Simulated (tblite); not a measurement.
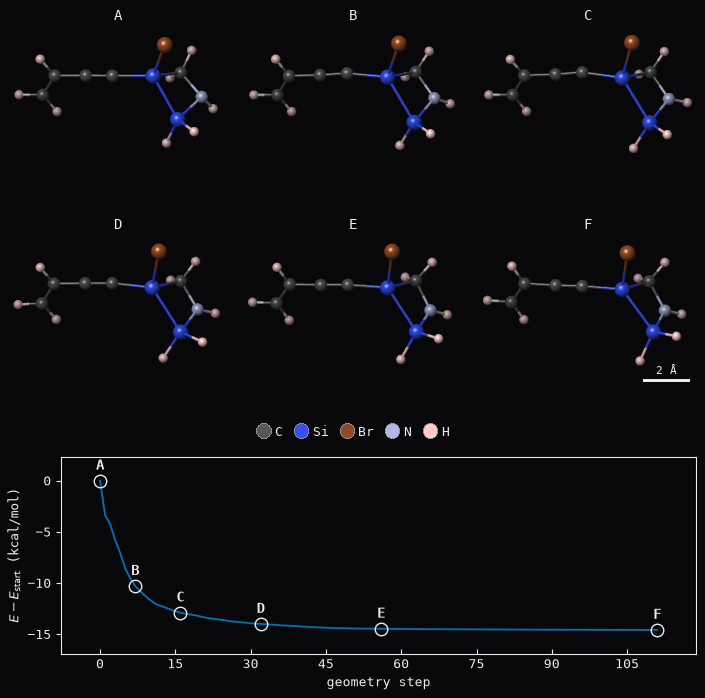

Frames of a relaxation of C₅H₈BrNSi₂, marked on the history of the run. The picture is a ball-and-stick view, seen at a tilt.

Method: tblite 0.8.0, GFN2-xTB geometry optimisation, gas phase. 

What happens along the run?

Answer. The energy falls by 14.6 kcal/mol in 111 geometry steps. The atom that moves furthest after the best rigid fit is an H atom (0.77 Å). Largest moves by element: H 0.77 Å, N 0.52 Å, Br 0.33 Å, Si 0.31 Å, C 0.11 Å. Some distances before and after: Si–Si 2.208 → 2.326 Å, Br–Si 2.189 → 2.264 Å, C–N 1.490 → 1.460 Å, H–N 1.027 → 1.006 Å. Among the angles between lasting bonds that change: Si–N–H 112.2° → 130.0°, C–Si–Si 117.6° → 128.2°, C–N–Si 102.0° → 112.2°. Among other motions, torsion angles change about Si–Si by about 25°, C–Si by about 25°. From step 0 to 7: an H atom moves most (0.24 Å), energy −10.3 kcal/mol. From step 7 to 16: an H atom moves most (0.25 Å), energy −2.60 kcal/mol. From step 16 to 32: an H atom moves most (0.25 Å), energy −1.11 kcal/mol. From step 32 to 56: an H atom moves most (0.20 Å), energy −0.47 kcal/mol. From step 56 to 111: an H atom moves most (0.21 Å), energy −0.11 kcal/mol.

```json
{"step": "0", "E − E(0), kcal/mol": "0.00"}
{"step": "1", "E − E(0), kcal/mol": "-3.36"}
{"step": "2", "E − E(0), kcal/mol": "-4.22"}
{"step": "3", "E − E(0), kcal/mol": "-5.79"}
{"step": "4", "E − E(0), kcal/mol": "-7.03"}
{"step": "5", "E − E(0), kcal/mol": "-8.56"}
{"step": "6", "E − E(0), kcal/mol": "-9.52"}
{"step": "7", "E − E(0), kcal/mol": "-10.29"}
{"step": "8", "E − E(0), kcal/mol": "-10.79"}
{"step": "9", "E − E(0), kcal/mol": "-11.26"}
{"step": "10", "E − E(0), kcal/mol": "-11.67"}
{"step": "15", "E − E(0), kcal/mol": "-12.74"}
{"step": "21", "E − E(0), kcal/mol": "-13.37"}
{"step": "26", "E − E(0), kcal/mol": "-13.73"}
{"step": "31", "E − E(0), kcal/mol": "-13.97"}
{"step": "37", "E − E(0), kcal/mol": "-14.15"}
{"step": "42", "E − E(0), kcal/mol": "-14.30"}
{"step": "47", "E − E(0), kcal/mol": "-14.40"}
{"step": "53", "E − E(0), kcal/mol": "-14.45"}
{"step": "58", "E − E(0), kcal/mol": "-14.48"}
{"step": "63", "E − E(0), kcal/mol": "-14.50"}
{"step": "68", "E − E(0), kcal/mol": "-14.51"}
{"step": "74", "E − E(0), kcal/mol": "-14.52"}
{"step": "79", "E − E(0), kcal/mol": "-14.54"}
{"step": "84", "E − E(0), kcal/mol": "-14.55"}
{"step": "90", "E − E(0), kcal/mol": "-14.56"}
{"step": "95", "E − E(0), kcal/mol": "-14.56"}
{"step": "100", "E − E(0), kcal/mol": "-14.57"}
{"step": "106", "E − E(0), kcal/mol": "-14.58"}
{"step": "111", "E − E(0), kcal/mol": "-14.58"}
```

Cost: the GFN2-xTB geometry optimisation behind this (17 atoms in its input) took 1.3 s of wall time on one thread of Arm Neoverse V1, with a peak memory of 0.18 GiB. The host was shared, so the time is rough.
